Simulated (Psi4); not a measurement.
# C2H5NO (Acetaldoxime): B3LYP/6-31G(d) (spherical functions)

What is the energy change on altering one bond length of C2H5NO (Acetaldoxime) at B3LYP/6-31G* (spherical functions)? Input form: a QCSchema input.

The calculation is run with Psi4 1.11.

2 further runs of the same task are left out: 2 set aside as unsound or not needed.

## Step 1: The structure to begin with

C2H5NO has 9 atoms, charge 0, and is taken as a singlet. SMILES: `C/C=N/O`. The coordinates come from a PBE0-D4/def2-TZVP relaxation. This is one conformer, not always the lowest.

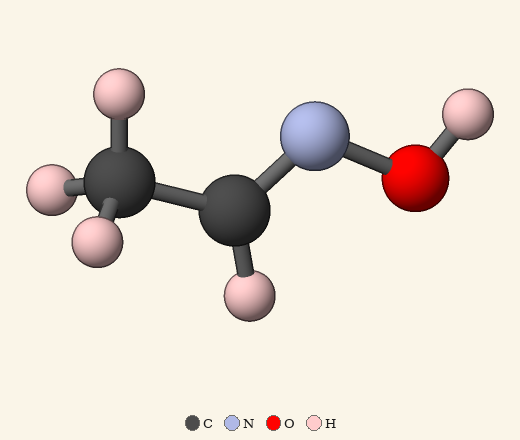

The structure, seen from a chosen angle (carbon dark grey, nitrogen light blue, oxygen red, hydrogen pink).

## Step 2: Energy and forces at B3LYP/6-31G(d) (spherical functions)

The input, input.json:

```json
{
 "schema_name": "qcschema_input",
 "schema_version": 1,
 "molecule": {
  "schema_name": "qcschema_molecule",
  "schema_version": 2,
  "symbols": ["C", "C", "N", "O", "H", "H", "H", "H", "H"],
  "geometry": [-1.88836552, 1.11100778, 1.30043393, -0.30033417, -0.41481378, -0.43573305, 2.08225142, -0.23173711, -0.35507954, 3.23691188, -1.79474849, -2.10995481, -3.0607894, -0.11438512, 2.48291116, -0.70613396, 2.28227893, 2.51331685, -3.17319031, 2.32904965, 0.23275757, -1.19383448, -1.69718193, -1.78422272, 5.00346565, -1.46950773, -1.84441049],
  "molecular_charge": 0,
  "molecular_multiplicity": 1,
  "fix_symmetry": "c1",
  "fix_com": true,
  "fix_orientation": true
 },
 "driver": "gradient",
 "model": {
  "method": "b3lyp",
  "basis": "6-31G*"
 },
 "keywords": {
  "puream": true,
  "e_convergence": 1e-09,
  "d_convergence": 1e-08,
  "scf_type": "pk",
  "dft_radial_points": 99,
  "dft_spherical_points": 590,
  "scf_properties": ["LOWDIN_CHARGES", "QUADRUPOLE", "MULLIKEN_CHARGES"]
 }
}
```

Started as:

```sh
$ psi4 --qcschema input.json -n 1 --memory 2200MB
```

stdout:

```text
[...]
  Running in c1 symmetry.
[...]
  Nuclear repulsion =  118.021263546459693
[...]
  Multiplicity = 1
[...]
  Nalpha       = 16
  Nbeta        = 16
[...]
    Number of basis functions: 66
[...]
   @RKS iter   1:  -208.89818402787353   -3.14615e-01   1.01659e-02 ADIIS/DIIS
[...]
   @RKS iter  11:  -209.12604012838440   -3.97904e-12   6.95136e-09 DIIS
[...]
    Orbital Energies [Eh]
    ---------------------
    Doubly Occupied:
       1A    -19.173734     2A    -14.372638     3A    -10.209592
       4A    -10.179868     5A     -1.081443     6A     -0.863992
       7A     -0.724422     8A     -0.563847     9A     -0.533556
      10A     -0.453946    11A     -0.432600    12A     -0.403536
      13A     -0.387917    14A     -0.383255    15A     -0.270091
      16A     -0.247270
[...]
  @RKS Final Energy:  -209.12604012838440
   => Energetics <=
    Nuclear Repulsion Energy =            118.0212635464596929
    One-Electron Energy =                -517.3308163172039258
    Two-Electron Energy =                 213.0055741770048030
    DFT Exchange-Correlation Energy =     -22.8220615346449627
    Empirical Dispersion Energy =           0.0000000000000000
    VV10 Nonlocal Energy =                  0.0000000000000000
    Total Energy =                       -209.1260401283844033
[...]
 Multipole Moments:
 ------------------------------------------------------------------------------------
     Multipole            Electronic (a.u.)      Nuclear  (a.u.)        Total (a.u.)
 ------------------------------------------------------------------------------------
 L = 1.  Multiply by 2.5417464519 to convert [e a0] to [Debye]
 Dipole X            :        -24.3622128           24.2083743           -0.1538385
 Dipole Y            :         10.5455338          -10.4727299            0.0728039
 Dipole Z            :         12.6633554          -12.5766376            0.0867178
 Magnitude           :                                                    0.1910149
 L = 2.  Multiply by 1.3450342976 to convert [e a0^2] to [Debye ang]
 Quadrupole XX       :       -196.1730756          182.5040376          -13.6690380
 Quadrupole XY       :         75.1375783          -75.6722032           -0.5346248
[...]
  Mulliken Charges: (a.u.)
   Center  Symbol    Alpha    Beta     Spin     Total
       1     C     3.24672  3.24672  0.00000 -0.49344
       2     C     2.96205  2.96205  0.00000  0.07590
       3     N     3.56026  3.56026  0.00000 -0.12052
       4     O     4.26112  4.26112  0.00000 -0.52224
       5     H     0.41846  0.41846  0.00000  0.16309
       6     H     0.41266  0.41266  0.00000  0.17467
       7     H     0.41846  0.41846  0.00000  0.16308
       8     H     0.43208  0.43208  0.00000  0.13584
       9     H     0.28819  0.28819  0.00000  0.42361
   Total alpha = 16.00000, Total beta = 16.00000, Total charge =  0.00000
[...]
  -Total Gradient:
     Atom            X                  Y                   Z
    ------   -----------------  -----------------  -----------------
       1        0.003369798388    -0.001897728119    -0.002236081419
       2        0.009253631633     0.004445731308     0.004368151284
       3       -0.010763935368    -0.008646083196    -0.008855574206
       4        0.002657101030     0.009136892453     0.009792550845
       5        0.001700539931     0.000957297823    -0.001891663260
       6       -0.001081828138    -0.001396003334    -0.001461276041
       7        0.001832233857    -0.001880453506     0.000720292115
       8        0.001389426348     0.000820731391     0.000821737812
       9       -0.008359986158    -0.001539801712    -0.001257354904
[...]
```

Wall time 17 s (1 thread of AMD EPYC 7R43 (Zen 3), shared host); peak memory 1.1 GiB.

## Step 3: The distorted shape

The input, job.json:

```json
{
  "schema_name": "qcschema_input",
  "schema_version": 1,
  "molecule": {
    "schema_name": "qcschema_molecule",
    "schema_version": 2,
    "symbols": ["C", "C", "N", "O", "H", "H", "H", "H", "H"],
    "geometry": [-2.47949642, 0.52535709, 0.69397735, -0.89146507, -1.00046447, -1.04218963, 1.49112052, -0.81738781, -0.96153612, 2.64578098, -2.38039918, -2.71641138, -3.6519203, -0.70003581, 1.87645458, -0.70613396, 2.28227893, 2.51331685, -3.76432121, 1.74339896, -0.37369901, -1.78496538, -2.28283262, -2.39067929, 4.41233476, -2.05515842, -2.45086707],
    "molecular_charge": 0,
    "molecular_multiplicity": 1,
    "fix_symmetry": "c1"
  },
  "driver": "gradient",
  "model": {
    "method": "b3lyp",
    "basis": "6-31G*"
  },
  "keywords": {
    "puream": true,
    "e_convergence": 1e-09,
    "d_convergence": 1e-08,
    "scf_type": "pk",
    "dft_radial_points": 99,
    "dft_spherical_points": 590,
    "scf_properties": ["WIBERG_LOWDIN_INDICES", "MAYER_INDICES", "DIPOLE"]
  }
}
```

Started as:

```sh
$ psi4 --qcschema job.json -n 1 --memory 2200MB
```

stdout:

```text
[...]
  Running in c1 symmetry.
[...]
  Nuclear repulsion =  116.460086707361356
[...]
  Multiplicity = 1
[...]
  Nalpha       = 16
  Nbeta        = 16
[...]
    Number of basis functions: 66
[...]
   @RKS iter   1:  -208.79477530823584   -3.80175e-01   1.03664e-02 DIIS/ADIIS
[...]
   @RKS iter  12:  -209.05062924875264   -5.96856e-13   3.65931e-09 DIIS
[...]
    Orbital Energies [Eh]
    ---------------------
    Doubly Occupied:
       1A    -19.176128     2A    -14.376237     3A    -10.221294
       4A    -10.215270     5A     -1.084176     6A     -0.865974
       7A     -0.716581     8A     -0.559779     9A     -0.534412
      10A     -0.450836    11A     -0.438035    12A     -0.406713
      13A     -0.391670    14A     -0.318152    15A     -0.272665
      16A     -0.250415
[...]
  @RKS Final Energy:  -209.05062924875264
   => Energetics <=
    Nuclear Repulsion Energy =            116.4600867073613557
    One-Electron Energy =                -514.1385212528707598
    Two-Electron Energy =                 211.3424614511725679
    DFT Exchange-Correlation Energy =     -22.7146561544158132
    Empirical Dispersion Energy =           0.0000000000000000
    VV10 Nonlocal Energy =                  0.0000000000000000
    Total Energy =                       -209.0506292487526423
[...]
 Multipole Moments:
 ------------------------------------------------------------------------------------
     Multipole            Electronic (a.u.)      Nuclear  (a.u.)        Total (a.u.)
 ------------------------------------------------------------------------------------
 L = 1.  Multiply by 2.5417464519 to convert [e a0] to [Debye]
 Dipole X            :          3.2386651           -3.4449278           -0.2062627
 Dipole Y            :         -1.9109931            1.8569400           -0.0540531
 Dipole Z            :         -2.2362440            2.1878359           -0.0484081
 Magnitude           :                                                    0.2186535
[...]
  -Total Gradient:
     Atom            X                  Y                   Z
    ------   -----------------  -----------------  -----------------
       1       -0.034603666812    -0.038358142956    -0.039933004694
       2        0.002545522577    -0.004613323447    -0.005135558442
       3       -0.012735640069    -0.006741756579    -0.006689160953
       4        0.003209821298     0.009249135802     0.009886187839
       5       -0.003408888380    -0.003510812192    -0.007652149910
       6        0.053130101964     0.052514452380     0.054373807761
       7       -0.003222734200    -0.007506532785    -0.003972308512
       8        0.003400044866     0.000593643406     0.000476035702
       9       -0.008317717916    -0.001627484221    -0.001354585170
[...]
```

It took 17 s on 1 thread of AMD EPYC 7R43 (Zen 3), shared host; peak memory 1.1 GiB.

## Step 4: Results

At B3LYP/6-31G* (spherical functions):

| quantity | value |
| --- | --- |
| first shape: total energy | -209.12604 Eh |
| first shape: dipole moment | 0.49 D |
| first shape: HOMO energy | -6.73 eV |
| first shape: LUMO energy | 0.42 eV |
| first shape: HOMO–LUMO gap | 7.14 eV |
| first shape: largest force on an atom | 0.843 eV/Å |
| distorted shape: total energy | -209.05063 Eh |
| distorted shape: dipole moment | 0.56 D |
| distorted shape: HOMO energy | -6.81 eV |
| distorted shape: LUMO energy | -0.04 eV |
| distorted shape: HOMO–LUMO gap | 6.77 eV |
| distorted shape: largest force on an atom | 4.751 eV/Å |
| energy change with the C1–H6 bond stretched from 1.090 to 1.635 Å | 2.052 eV |

With the C1–H6 bond stretched from 1.090 to 1.635 Å the energy rises by 2.05 eV (198 kJ/mol). The first shape isn't relaxed at this level, so the change isn't measured from a minimum. The largest force (first shape) is 0.84 eV/Å: the shape isn't a stationary point for this species at this level. Mulliken charges (first shape) run from -0.52 on O4 to +0.42 on H9.
